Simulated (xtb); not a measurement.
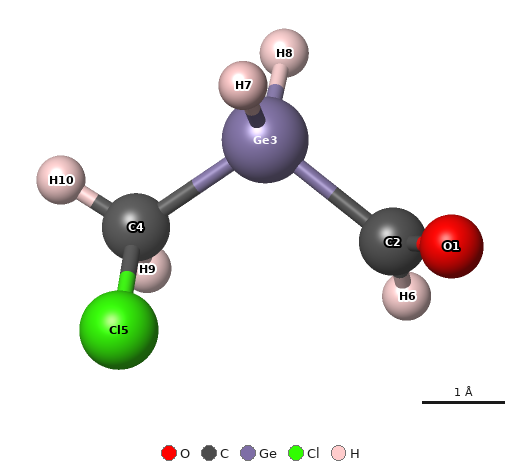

Figure 1. The starting structure (ball-and-stick view, seen at a tilt; atoms are numbered from 1 in the order of the input). Sticks mark near contacts.

C₂H₅ClGeO: geometry relaxation (part 1 of 5)

- system: C₂H₅ClGeO
- method: GFN1-xTB (xtb 6.7.1)

The geometry comes from this level: GFN2-xTB.

Log:
```
* xtb version 6.7.1
   ID    Z sym.   atoms
    1    8 O      1
    2    6 C      2, 4
    3   32 Ge     3
    4   17 Cl     5
    5    1 H      6-10

           -------------------------------------------------
          |                Calculation Setup                |
           -------------------------------------------------

          program call               : xtb start.xyz --gfn 1 --ohess vtight
          coordinate file            : start.xyz
          omp threads                :                     1

           -------------------------------------------------
          |                 G F N 1 - x T B                 |
           -------------------------------------------------

      * Hamiltonian:
        H0-scaling (s, p, d)           1.850000    2.250000    2.000000
        zeta-weighting                 0.000000
      * Dispersion:
        s8                             2.400000
        a1                             0.630000
        a2                             5.000000
        s9                             0.000000
      * Repulsion:
        kExp                           1.500000
        rExp                           1.000000
      * Coulomb:
        alpha                          2.000000
        third order                    atomic
        anisotropic                    false
      * Halogen bond correction:
        rad-scale                      1.300000
        damping                        0.440000

          ...................................................
          :                      SETUP                      :
          :.................................................:
          :  # basis functions                  42          :
          :  # atomic orbitals                  40          :
          :  # shells                           22          :
          :  # electrons                        30          :
          :  # halogen bonds                     1          :
          :  max. iterations                   250          :
          :  Hamiltonian                  GFN1-xTB          :
          :  restarted?                      false          :
          :  GBSA solvation                  false          :
          :  PC potential                    false          :
          :  electronic temp.          300.0000000     K    :
          :  accuracy                    1.0000000          :
          :  -> integral cutoff          0.2500000E+02      :
          :  -> integral neglect         0.1000000E-07      :
          :  -> SCF convergence          0.1000000E-05 Eh   :
          :  -> wf. convergence          0.2000000E-04 e    :
          :  Broyden damping             0.4000000          :
          :  net charge                          0          :
          :  unpaired electrons                  0          :
          ...................................................

 iter      E             dE          RMSdq      gap      omega  full diag
   1    -17.5025848 -0.175026E+02  0.638E+00    3.82       0.0  T
   2    -17.5891954 -0.866106E-01  0.379E+00    2.97       1.0  T
   3    -17.5848754  0.431996E-02  0.192E+00    3.11       1.0  T
   4    -17.5969691 -0.120937E-01  0.477E-01    2.98       1.0  T
   5    -17.6028802 -0.591108E-02  0.183E-01    3.00       1.0  T
   6    -17.6035202 -0.640006E-03  0.302E-02    3.02       1.0  T
   7    -17.6035232 -0.306165E-05  0.107E-02    3.02       3.0  T
   8    -17.6035242 -0.965686E-06  0.228E-03    3.02      13.9  T
   9    -17.6035242 -0.143378E-07  0.103E-03    3.02      30.7  T
  10    -17.6035242 -0.338950E-08  0.659E-04    3.02      48.0  T
  11    -17.6035242 -0.416553E-08  0.696E-05    3.02     454.1  T
  12    -17.6035242 -0.359250E-10  0.216E-05    3.02    1467.0  T

   *** convergence criteria satisfied after 12 iterations ***

         #    Occupation            Energy/Eh            Energy/eV
      -------------------------------------------------------------
         1        2.0000           -0.9283996             -25.2630
       ...           ...                  ...                  ...
         9        2.0000           -0.5540706             -15.0770
        10        2.0000           -0.5498089             -14.9611
        11        2.0000           -0.5110642             -13.9068
        12        2.0000           -0.4929082             -13.4127
        13        2.0000           -0.4725435             -12.8586
        14        2.0000           -0.4520021             -12.2996
        15        2.0000           -0.4310786             -11.7302 (HOMO)
        16                         -0.3201927              -8.7129 (LUMO)
        17                         -0.2339009              -6.3648
        18                         -0.2239534              -6.0941
        19                         -0.2141308              -5.8268
        20                         -0.1928567              -5.2479
       ...                                ...                  ...
        40                          0.6896955              18.7676
      -------------------------------------------------------------
                  HL-Gap            0.1108859 Eh            3.0174 eV
             Fermi-level           -0.3756356 Eh          -10.2216 eV

 SCC (total)                   0 d,  0 h,  0 min,  0.024 sec
 SCC setup                      ...        0 min,  0.000 sec (  0.685%)
 Dispersion                     ...        0 min,  0.000 sec (  0.284%)
 classical contributions        ...        0 min,  0.000 sec (  0.131%)
 integral evaluation            ...        0 min,  0.006 sec ( 23.154%)
 iterations                     ...        0 min,  0.007 sec ( 30.487%)
 molecular gradient             ...        0 min,  0.011 sec ( 44.001%)
 printout                       ...        0 min,  0.000 sec (  1.148%)

         :::::::::::::::::::::::::::::::::::::::::::::::::::::
         ::                     SUMMARY                     ::
         :::::::::::::::::::::::::::::::::::::::::::::::::::::
         :: total energy             -17.483066877889 Eh    ::
         :: gradient norm              0.017545040466 Eh/a0 ::
         :: HOMO-LUMO gap              3.017359963455 eV    ::
         ::.................................................::
         :: SCC energy               -17.603524206817 Eh    ::
         :: -> electrostatic           0.053683045091 Eh    ::
         :: repulsion energy           0.124142715905 Eh    ::
         :: dispersion energy         -0.003685386977 Eh    ::
         :: halogen bond corr.         0.000000000000 Eh    ::
         :: add. restraining           0.000000000000 Eh    ::
         :: total charge              -0.000000000000 e     ::
         :::::::::::::::::::::::::::::::::::::::::::::::::::::

      -----------------------------------------------------------
     |                   =====================                   |
     |                        A N C O P T                        |
     |                   =====================                   |
     |               Approximate Normal Coordinate               |
     |                Rational Function Optimizer                |
      -----------------------------------------------------------
      -----------------------------------------------------------
     |                   =====================                   |
     |                        A N C O P T                        |
     |                   =====================                   |
     |               Approximate Normal Coordinate               |
     |                Rational Function Optimizer                |
      -----------------------------------------------------------

          ...................................................
          :                      SETUP                      :
          :.................................................:
          :   optimization level         verytight          :
          :   max. optcycles                   200          :
          :   ANC micro-cycles                  20          :
          :   degrees of freedom                24          :
          :.................................................:
          :   RF solver                   davidson          :
          :   write xtbopt.log                true          :
          :   linear?                        false          :
          :   energy convergence         0.1000000E-06 Eh   :
          :   grad. convergence          0.2000000E-03 Eh/α :
          :   maxmium RF displ.          1.0000000          :
          :   Hlow (freq-cutoff)         0.1000000E-01      :
          :   Hmax (freq-cutoff)         5.0000000          :
          :   S6 in model hess.         20.0000000          :
          ...................................................

generating ANC from exact Hessian ...
Using Lindh-Hessian (1995)
 Shifting diagonal of input Hessian by    8.1162648978716657E-003
 Lowest  eigenvalues of input Hessian
    0.000000    0.000000    0.000000    0.000000    0.000000    0.000000
    0.010000    0.010303    0.011092    0.014269    0.015104    0.017575
    0.020853    0.023548    0.027581    0.033626    0.049951    0.074941
 Highest eigenvalues
    0.509276    0.777209    0.937332    1.050092    1.058453    2.085786

........................................................................
.............................. CYCLE    1 ..............................
........................................................................

 iter      E             dE          RMSdq      gap      omega  full diag
   1    -17.6035242 -0.176035E+02  0.693E-07    3.02       0.0  T
   2    -17.6035242  0.248690E-13  0.300E-07    3.02  100000.0  T
   3    -17.6035242  0.710543E-14  0.146E-07    3.02  100000.0  T
     SCC iter.                  ...        0 min,  0.002 sec
     gradient                   ...        0 min,  0.011 sec
 * total energy  :   -17.4830669 Eh     change       -0.5076828E-11 Eh
   gradient norm :     0.0175448 Eh/α   predicted     0.0000000E+00 (-100.00%)
   displ. norm   :     0.1160547 α      lambda       -0.8776027E-03
   maximum displ.:     0.0594816 α      in ANC's #12, #1, #6, ...

........................................................................
.............................. CYCLE    2 ..............................
........................................................................

 iter      E             dE          RMSdq      gap      omega  full diag
   1    -17.6033145 -0.176033E+02  0.547E-02    3.00       0.0  T
   2    -17.6033453 -0.307962E-04  0.287E-02    3.01       1.1  T
   3    -17.6033468 -0.144134E-05  0.138E-02    3.01       2.3  T
   4    -17.6033467  0.551613E-07  0.348E-03    3.01       9.1  T
   5    -17.6033470 -0.289042E-06  0.221E-03    3.01      14.3  T
   6    -17.6033471 -0.555518E-07  0.593E-04    3.01      53.3  T
   7    -17.6033471 -0.238427E-08  0.186E-04    3.01     170.1  T
   8    -17.6033471 -0.601581E-10  0.352E-05    3.01     897.9  T
     SCC iter.                  ...        0 min,  0.005 sec
     gradient                   ...        0 min,  0.011 sec
 * total energy  :   -17.4835777 Eh     change       -0.5108582E-03 Eh
   gradient norm :     0.0065249 Eh/α   predicted    -0.4447127E-03 ( -12.95%)
   displ. norm   :     0.1630090 α      lambda       -0.4173534E-03
   maximum displ.:     0.1015522 α      in ANC's #1, #3, #9, ...

........................................................................
.............................. CYCLE    3 ..............................
........................................................................

 iter      E             dE          RMSdq      gap      omega  full diag
   1    -17.6022123 -0.176022E+02  0.373E-02    2.99       0.0  T
   2    -17.6022225 -0.101788E-04  0.263E-02    2.99       1.2  T
   3    -17.6022281 -0.559715E-05  0.121E-02    2.99       2.6  T
   4    -17.6022287 -0.596340E-06  0.504E-03    2.99       6.3  T
   5    -17.6022289 -0.198305E-06  0.148E-03    2.99      21.4  T
   6    -17.6022289 -0.119606E-07  0.302E-04    2.99     104.9  T
   7    -17.6022289 -0.339455E-09  0.485E-05    2.99     652.1  T
   8    -17.6022289 -0.198845E-10  0.107E-05    2.99    2966.8  T
     SCC iter.                  ...        0 min,  0.005 sec
     gradient                   ...        0 min,  0.011 sec
 * total energy  :   -17.4832778 Eh     change        0.2999744E-03 Eh
   gradient norm :     0.0120030 Eh/α   predicted    -0.2142223E-03 (-171.41%)
   displ. norm   :     0.0936498 α      lambda       -0.9329860E-03
   maximum displ.:     0.0621067 α      in ANC's #8, #9, #4, ...

........................................................................
.............................. CYCLE    4 ..............................
........................................................................

 iter      E             dE          RMSdq      gap      omega  full diag
   1    -17.6028253 -0.176028E+02  0.215E-02    3.01       0.0  T
   2    -17.6028277 -0.239286E-05  0.817E-03    3.01       3.9  T
   3    -17.6028279 -0.162788E-06  0.327E-03    3.01       9.7  T
   4    -17.6028279 -0.204625E-07  0.170E-03    3.01      18.6  T
   5    -17.6028279 -0.228429E-08  0.666E-04    3.01      47.5  T
   6    -17.6028279 -0.785086E-08  0.177E-04    3.01     179.0  T
   7    -17.6028279 -0.655916E-09  0.449E-05    3.01     704.7  T
     SCC iter.                  ...        0 min,  0.004 sec
     gradient                   ...        0 min,  0.011 sec
 * total energy  :   -17.4837146 Eh     change       -0.4368032E-03 Eh
   gradient norm :     0.0044914 Eh/α   predicted    -0.4705845E-03 (   7.73%)
   displ. norm   :     0.0418017 α      lambda       -0.7235502E-04
   maximum displ.:     0.0179803 α      in ANC's #8, #2, #1, ...

........................................................................
.............................. CYCLE    5 ..............................
........................................................................

 iter      E             dE          RMSdq      gap      omega  full diag
   1    -17.6030547 -0.176031E+02  0.101E-02    3.02       0.0  T
   2    -17.6030561 -0.139618E-05  0.913E-03    3.02       3.5  T
   3    -17.6030575 -0.140795E-05  0.361E-03    3.02       8.7  T
   4    -17.6030575  0.263497E-08  0.131E-03    3.02      24.2  T
   5    -17.6030575 -0.780262E-08  0.310E-04    3.02     101.9  T
   6    -17.6030575 -0.448708E-09  0.986E-05    3.02     320.6  T
   7    -17.6030575 -0.212133E-10  0.350E-05    3.02     904.2  T
     SCC iter.                  ...        0 min,  0.004 sec
     gradient                   ...        0 min,  0.011 sec
 * total energy  :   -17.4837564 Eh     change       -0.4182392E-04 Eh
   gradient norm :     0.0011770 Eh/α   predicted    -0.3624200E-04 ( -13.35%)
   displ. norm   :     0.1422140 α      lambda       -0.5583747E-04
   maximum displ.:     0.0837236 α      in ANC's #1, #3, #2, ...

........................................................................
.............................. CYCLE    6 ..............................
........................................................................
```

Run time: the xtb run behind this (10 atoms in its input) needed 1.6 s (wall time) on one thread of Intel Xeon Platinum 8259CL (Skylake/Cascade Lake). Launch command: `xtb start.xyz --gfn 1 --ohess vtight > run.log 2> xtb.err`. The host was shared, so the time is rough.
